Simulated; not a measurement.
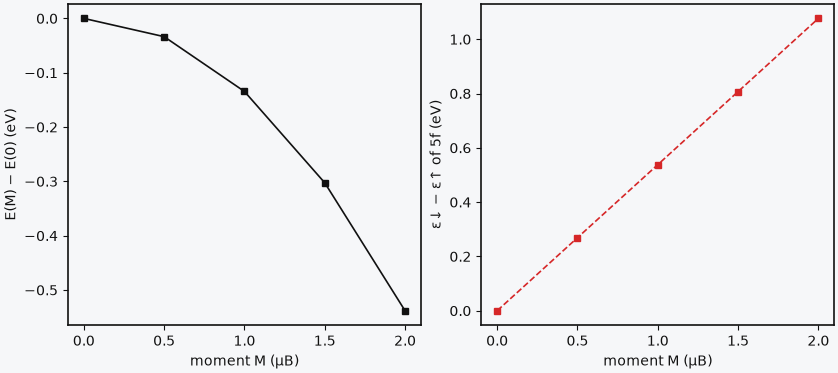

For Pa²⁺ in [Rn] 5f2 6d1, the spin moment of the 5f shell is fixed at a series of values. The calculation used the in-house radial solver at this level: non-relativistic Kohn-Sham, LDA (Slater exchange, Perdew-Wang correlation), spin-polarised, spherical densities, point nucleus. The plot shows the energy and the exchange splitting.

Question: What is the spin-polarisation energy, and which exchange integral follows?

Answer: The energy falls with the moment, to −0.538 eV at M = 2 μB, the largest moment run, in line with Hund's first rule (at fractional spins the functional's fractional-spin error adds to the fall). A fit E = −I M²/4 gives an exchange integral I of about 0.54 eV, and the exchange splitting grows nearly in proportion to M, to 1.08 eV (0.54 eV per μB).

Cost: 5 timed runs behind this needed 0.29 to 0.3 s of wall time each (median 0.29 s), on one thread (processor not recorded).
